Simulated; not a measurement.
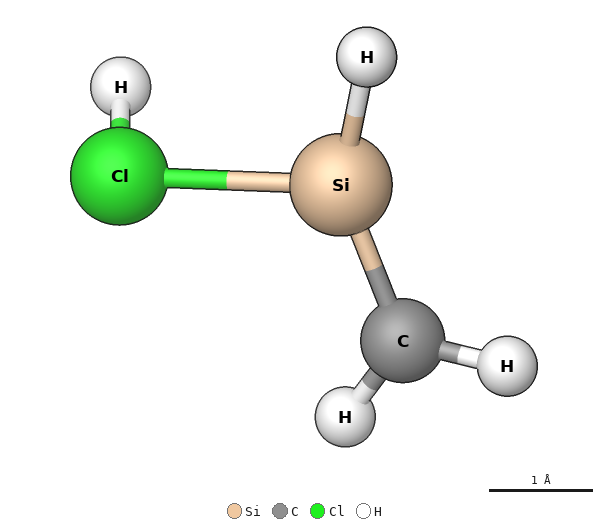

Source: calculation with the program.

Ball-and-stick drawing of a structure.

The species has charge +1 and is a spin singlet.

What does the picture show?

The species is CH4ClSi(+). This geometry has C1 symmetry. Coordination: 1 Si trigonal planar; 1 C trigonal planar; 1 Cl bent.

Run time: the PBE0-D4/def2-TZVP run behind this (7 atoms in its input) took 28 s of wall time on 2 threads of AMD EPYC 9B45. The host was shared, so the time is rough. The program was a development build.
